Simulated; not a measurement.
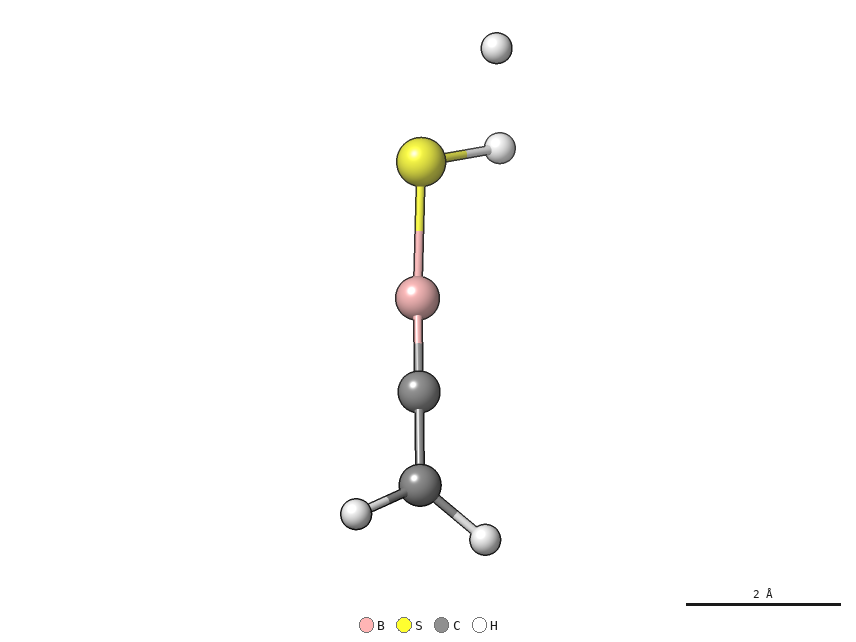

Starting geometry of the run.

The calculation was set up as follows.

```yaml
crystal:
  periodic: [false, false, false]
  atoms:
    - {symbol: B, position_ang: [0.237301, 0.684149, -0.126457]}
    - {symbol: S, position_ang: [-0.497983, 2.055270, 0.728515]}
    - {symbol: C, position_ang: [0.258732, -0.615552, -0.628190]}
    - {symbol: C, position_ang: [0.357142, -1.853147, -1.138770]}
    - {symbol: H, position_ang: [-1.719132, 2.265375, 2.346354]}
    - {symbol: H, position_ang: [0.459176, 2.319706, 1.657502]}
    - {symbol: H, position_ang: [1.044473, -2.621092, -0.725640]}
    - {symbol: H, position_ang: [-0.244719, -2.195628, -2.006732]}
basis:
  gaussian: {orbitals: def2-TZVPD}
total_charge: -1
hamiltonian: {xc: pbe0, dispersion: d4}
relax: {f_tol: 0.005, max_steps: 200}
```

Command:

```sh
dft run in.yaml --threads 2 --pin off --events-out ev --progress --plain --max-ram 4352MiB
```

What the program printed (its end):

```
mean field -13641.41625802 eV, -501.3128009981 hartree, gradient 1.2e-5 eV, S^2 0.000000; 1 other end points of the search recorded, 0 dependent functions left out
the calculation of the forces begins
reference -13641.41630117 eV, -501.3128025840 hartree; 19, 19 occupied and 174, 174 virtual orbitals, 1032 factors
Total energy: -13641.56698635 eV, -501.3183401623 hartree
Atom 0 at     0.455745     0.827334    -0.210006 Å, force     0.000854     0.000742    -0.000305 eV/Å
Atom 1 at    -0.524291     1.960238     0.755242 Å, force     0.000748    -0.001157    -0.000242 eV/Å
Atom 2 at     0.328314    -0.495147    -0.616524 Å, force     0.000589     0.001481     0.000589 eV/Å
Atom 3 at     0.274196    -1.751342    -1.033290 Å, force    -0.001444    -0.002571     0.000841 eV/Å
Atom 4 at    -1.490489     1.686905     2.001535 Å, force    -0.000480    -0.000603     0.000327 eV/Å
Atom 5 at     0.353042     2.436590     1.646872 Å, force    -0.000132     0.000407    -0.000184 eV/Å
Atom 6 at     0.850945    -2.555254    -0.565347 Å, force    -0.000272     0.002096     0.000011 eV/Å
Atom 7 at    -0.352472    -2.070241    -1.871901 Å, force     0.000137    -0.000394    -0.001037 eV/Å
Dipole moment:    -0.073559     0.092121     0.130639 e Å
```

Timing: the PBE0-D4/def2-TZVPD run behind this (8 atoms in its input) took 3.4 min (wall time) on 2 threads of Arm Neoverse N1. The host was shared, so the time is rough. The program was a development build.
